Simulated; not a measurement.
# GaN (model cell, started as NiAs type): from the cell to its phonons, part 2 of 3

How does GaN (model cell, started as NiAs type) vibrate, and is this structure a minimum?

DFT PBEsol, scalar-relativistic, plane waves, PAW; PAW set soft_1.

So far. Step 5 (A first phonon run): The highest optical mode at Γ without the field comes at 597.8 cm⁻¹, but the log warns of the mesh: “the force constants stand on the 9×9×6 k-mesh, whose period is 11.20 times the interband length at k = (0.0000, 0.0000, 0.0000), direct gap 1.724 eV, under 14: take them and everything formed from them as unconverged”. The relaxed cell has a = 2.969, c = 5.041 Å (conventional setting).

The structure was built from a prototype and need not be the compound's stable phase.

## Step 7: Modes at Γ

The zone centre comes first: it holds the modes that light can see, as far as symmetry allows. The response to a homogeneous field gives the Born charges and the dielectric tensor, and its change with displacement the Raman tensors.

Contents of input.yaml:

```yaml
crystal:
  lattice:
    - [2.9690603486, 0.0, 0.0]
    - [-1.4845301743, 2.5712816873, 0.0]
    - [0.0, 0.0, 5.0411260807]
  atoms:
    - { symbol: Ga, position: [0.0, 0.0, 0.0] }
    - { symbol: Ga, position: [0.0, 0.0, 0.5] }
    - { symbol: "N", position: [0.3333333333, 0.6666666667, 0.25] }
    - { symbol: "N", position: [0.6666666667, 0.3333333333, 0.75] }
kpoints:
  mp_grid: { grid: [12, 12, 8] }
hamiltonian:
  xc: pbesol
  pseudopotentials: { kind: paw, paw: { folder: soft_1 }, xc_functional: pbe }
scf:
  occupations: { method: fixed }
output:
  eigenvalues: true
phonons:
  method: dfpt
  dielectric: true
  rigid_motions: translations
  raman: true
```

Command:

```bash
> dft run input.yaml --threads 4 --pin off --max-ram 10240MiB --backend cpu --events-out ev --progress --plain --runs-dir out
```

Numbers of over 12 decimals in the logs are rounded to 6 here.

The log of the run:

```text
[...]
Crystal: 4 atoms, lattice volume = 38.485 Å³
Basis set: ecut = 420 eV, 737 PW (Γ), exchange–correlation on 40×40×72 points (8 copies of the dense FFT grid, shifted against one another)
Bands: 22, of which v1, the nominal top of the filled ones, is band 18 counted from 1 (17 counted from 0)
Symmetry: 24 space group operations
k-points: 320 of 1152 (irreducible under 2 space group operations, time reversal used)
[...]
SCF iter   1: F=—  HF=-8244.196019 eV  |F-HF|=—  |Δ(HF+E_count)|=         —  Δρ=1.06e-1  dr2=2.83e0  ethr=3.10e-3  ⟨swp⟩=4.0  Hψ=24780  notcnv=0  defer=123
[...]
SCF iter   9: F=-8243.435540 eV  HF=-8243.435540 eV  |F-HF|=1.82e-12  |Δ(HF+E_count)|=  2.55e-11  Δρ=5.11e-8  dr2=4.71e-13  ethr=1.00e-12  ⟨swp⟩=4.4  Hψ=34189  notcnv=0
SCF 1 converged in 9 iterations: F = -8243.435540 eV  dr2 = 4.71e-13
[...]
Bands: 19, of which v1, the nominal top of the filled ones, is band 18 counted from 1 (17 counted from 0)
k-points: 168
[...]
Eigensolver: Dense (168 Hₖ)
SCF iter   1: F=—  HF=-8243.433572 eV  |F-HF|=—  |Δ(HF+E_count)|=         —  Δρ=4.40e-4  dr2=2.34e-5  ethr=1.00e-1
[...]
SCF iter   6: F=-8243.433568 eV  HF=-8243.433568 eV  |F-HF|=3.64e-12  |Δ(HF+E_count)|=  2.75e-10  Δρ=3.45e-7  dr2=1.75e-11  ethr=1.55e-11
SCF 1 converged in 6 iterations: F = -8243.433568 eV  dr2 = 1.75e-11
[...]
SCF converged after 9 iterations
Free energy (F): -8243.435540 eV
[...]
Internal energy: -8243.435540 eV  (E = F + TS)
E sigma→0 (E₀):  -8243.435540 eV
Fermi energy:    12.797996 eV
[...]
--- Band table (eV; the first three rows and the last of 320) ---
  k-point 0: bands = [... 14 lower, 12.2336, 12.2336, 12.6852, 12.6852, 14.4091, 17.3067, 21.9797, 23.1224]
  k-point 1: bands = [... 14 lower, 12.2555, 12.2555, 12.6725, 12.6725, 14.8784, 17.3395, 21.9030, 23.1398]
  k-point 2: bands = [... 14 lower, 12.3154, 12.3154, 12.6344, 12.6344, 15.7306, 17.3995, 21.7447, 23.2141]
  k-point 319: bands = [... 14 lower, 8.2367, 8.2367, 11.5725, 11.5725, 17.4425, 17.4425, 19.9526, 19.9526]
[...]
ASR residual: 2.878e-5 → 0.000e0 eV/Å²; symmetrization residual: 8.470e-6 eV/Å²
  ASR residual per site (eV/Å²): 2.88e-5 2.88e-5 5.48e-6 5.48e-6
[...]
ε∞ (high-frequency dielectric tensor):
        8.683512     0.000000     0.000000
       -0.000000     8.683512     0.000000
        0.000000     0.000000     9.371983
[...]
Born effective charges Z* (e; rows j = field, columns β = displacement):
    site 0:
         3.45185    0.00000   -0.00000
         0.00000    3.45185   -0.00000
        -0.00000   -0.00000    3.70848
    site 1:
         3.45185    0.00000    0.00000
         0.00000    3.45185    0.00000
         0.00000    0.00000    3.70848
    site 2:
        -3.45185   -0.00000    0.00000
        -0.00000   -3.45185    0.00000
         0.00000    0.00000   -3.70848
    site 3:
        -3.45185   -0.00000    0.00000
        -0.00000   -3.45185    0.00000
         0.00000    0.00000   -3.70848
  Z* charge neutrality: 5.100e-3 e pre-enforcement
[...]
optical modes at Γ without the LO–TO term, one row a degenerate level:
      ω (cm⁻¹)  modes    IR ((D/Å)²/amu)  static Raman (Å⁴/amu)  depolarisation
        -19.72      2             0.0000                 0.0000               —
        203.12      1            54.4058                 0.0000               —
        308.92      2            94.2730                 0.0000               —
        404.57      2             0.0000                 0.0489           0.750
        418.06      1             0.0000                 0.0000               —
        597.61      1             0.0000                 0.0000               —
  optical modes at Γ + LO–TO along q̂ = [1.0000, 0.0000, 0.0000]:
      ω (cm⁻¹)  modes    IR ((D/Å)²/amu)  static Raman (Å⁴/amu)  depolarisation
        -19.72      2             0.0000                 0.0000               —
        203.12      1            54.4058                 0.0000               —
        308.92      1            47.1365                 0.0000               —
        404.57      2             0.0000                 0.0489           0.750
        418.06      1             0.0000                 0.0000               —
        597.61      1             0.0000                 0.0000               —
        629.50      1            47.1365                 0.0000               —
  optical modes at Γ + LO–TO along q̂ = [0.0000, 1.0000, 0.0000]:
      ω (cm⁻¹)  modes    IR ((D/Å)²/amu)  static Raman (Å⁴/amu)  depolarisation
        -19.72      2             0.0000                 0.0000               —
        203.12      1            54.4058                 0.0000               —
        308.92      1            47.1365                 0.0000               —
        404.57      2             0.0000                 0.0489           0.750
        418.06      1             0.0000                 0.0000               —
        597.61      1             0.0000                 0.0000               —
        629.50      1            47.1365                 0.0000               —
  optical modes at Γ + LO–TO along q̂ = [0.0000, 0.0000, 1.0000]:
      ω (cm⁻¹)  modes    IR ((D/Å)²/amu)  static Raman (Å⁴/amu)  depolarisation
        -19.72      2             0.0000                 0.0000               —
        308.92      2            94.2730                 0.0000               —
        404.57      2             0.0000                 0.0489           0.750
        418.06      1             0.0000                 0.0000               —
        597.61      1             0.0000                 0.0000               —
        602.48      1            54.4058                 0.0000               —
```

The job ended after 4.1 min (4 threads of AMD EPYC 7R13 (Zen 3), shared host; peak memory 2.7 GiB).

In the SCF lines HF is the Harris–Foulkes energy and dr2 the Hartree energy of the density residual, in eV; the loop may stop once dr2 is under the threshold and the program's other checks hold. Hψ counts applications of the Hamiltonian.

This step gave:

```yaml
sum_rule_residual_before_enforcement: 2.88e-5 eV/Å²
miss_of_the_charge_sum_rule: 0.005100 e
estimated_error_of_the_dielectric_tensor: 0.02662
estimated_error_of_the_born_charges: 0.01554 e
highest_optical_mode_at_the_zone_centre_no_lo_to_term: 597.6 cm⁻¹
lowest_optical_zone_centre_mode: -19.72 cm⁻¹
mean_high_frequency_dielectric_constant: 8.913
```

Without the LO-TO term. Patterns of degenerate modes are one choice out of their space. Modes at Γ, with each element's share of the kinetic energy (negative means imaginary):

```
mode  frequency (cm⁻¹)  symmetry  Ga %  N %
   1             -19.7       E2u   100    0
   2             -19.7       E2u   100    0
   3               0.0  acoustic    83   17
   4               0.0  acoustic    83   17
   5               0.0  acoustic    83   17
   6             203.1       A2u    17   83
   7             308.9       E1u    17   83
   8             308.9       E1u    17   83
   9             404.6       E2g     0  100
  10             404.6       E2g     0  100
  11             418.1       B2u   100    0
  12             597.6       B1g     0  100
```

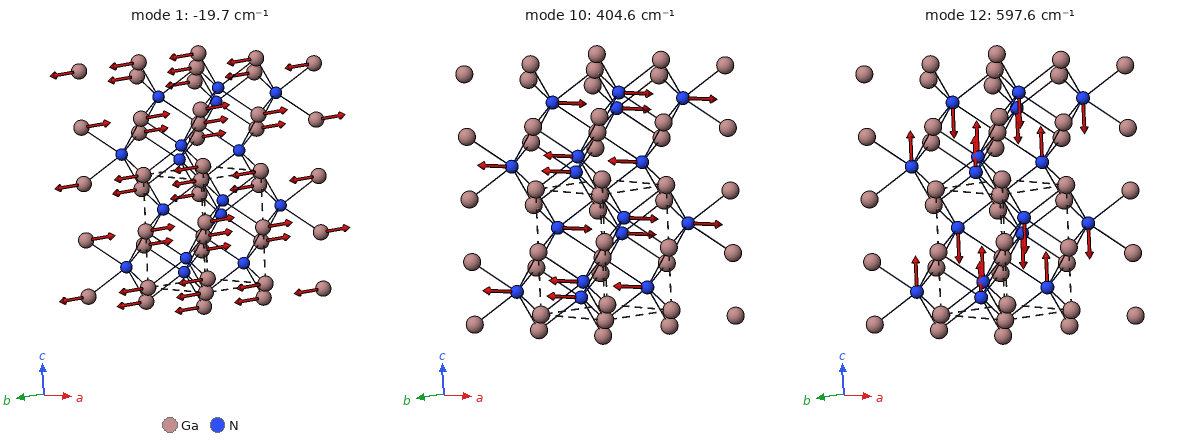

Displacement patterns of modes 1, 10 and 12 at Γ; arrows are exaggerated. Bonds to atoms that aren't drawn are left out. 2×2×2 cells are drawn. Some periodic images of atoms are drawn too.

Optical modes at the zone centre, without and with the macroscopic field of the longitudinal modes; each column is sorted by frequency, so a row need not hold one and the same mode. Modes with and without the field, by row:

```
rank among optical modes  no field (cm⁻¹)  q along (1, 0, 0) (cm⁻¹)  q along (0, 0, 1) (cm⁻¹)
                       1            -19.7                     -19.7                     -19.7
                       2            -19.7                     -19.7                     -19.7
                       3            203.1                     203.1                     308.9
                       4            308.9                     308.9                     308.9
                       5            308.9                     404.6                     404.6
                       6            404.6                     404.6                     404.6
                       7            404.6                     418.1                     418.1
                       8            418.1                     597.6                     597.6
                       9            597.6                     629.5                     602.5
```

Born charge (rows field, columns displacement) (e), principal values of the symmetric part by kind of site:

```
atom  atoms with these values    low  middle   high   mean
 Ga1                        2   3.45    3.45   3.71   3.54
  N3                        2  -3.71   -3.45  -3.45  -3.54
```

In full for Ga1:

```
3.45 0.00 0.00
0.00 3.45 0.00
0.00 0.00 3.71
```

High-frequency dielectric tensor:

```
8.68 0.00 0.00
0.00 8.68 0.00
0.00 0.00 9.37
```

Transverse modes; imaginary modes are left out. Lines of the infrared spectrum (strongest = 100):

```
position (cm⁻¹)  label  relative intensity
            203    A2u                  58
            309    E1u                 100
            405    E2g                 0.0
            418    B2u                 0.0
            598    B1g                 0.0
```

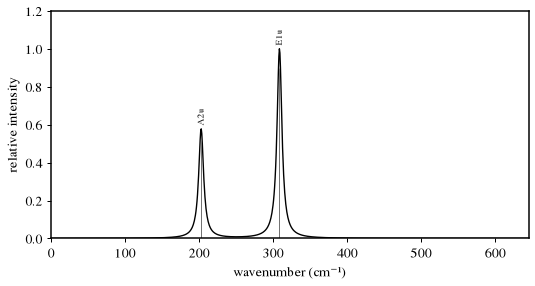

The infrared spectrum, broadened with Lorentzians of width 8 cm⁻¹; bars mark the lines.

Activity x (w_L - w)^4 (n + 1)/w, 532 nm, 300 K; imaginary modes are left out; the tensors are static ones, while 532 nm light lies above the computed direct gap, where resonance would change the heights; modes without the macroscopic field alone. Lines of the Raman spectrum (strongest = 100):

```
position (cm⁻¹)  label  relative intensity
            203    A2u                 0.0
            309    E1u                 0.0
            405    E2g                 100
            418    B2u                 0.0
            598    B1g                 0.0
```

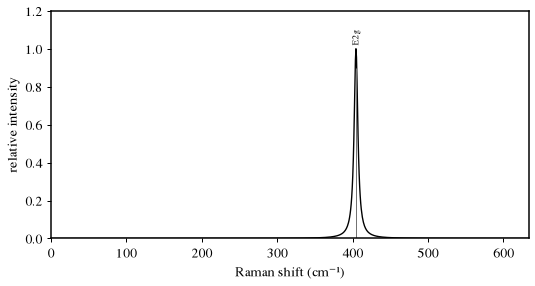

The Raman spectrum, broadened with Lorentzians of width 6 cm⁻¹; bars mark the lines.

Before it was imposed, the acoustic sum rule was missed by 2.9e-5 eV/Å² and the charge sum rule by 0.0051 e. Small misses are needed for a sound result but don't prove that mesh and cutoff are converged. Against the first mesh the highest mode moved by -0.1 cm⁻¹. The lowest optical mode is imaginary, 19.7i cm⁻¹, so the energy falls along it.

The log warns of the k mesh: “the force constants stand on the 12×12×8 k-mesh, whose period is 12.88 times the interband length at k = (0.0000, 0.0000, 0.0000), direct gap 1.724 eV, under 14: take them and everything formed from them as unconverged”.

(Continued in part 3 of 3.)

[Logs are printed without paths, hosts, clocks, repeated set-up lines and the standing remarks that a program may print on its own settings, such as how far it seeks lower states.]

[Hosts, paths, dates, database ids (printed as entryN), source tags and the programs' standing remarks are cut or masked in the printed files.]
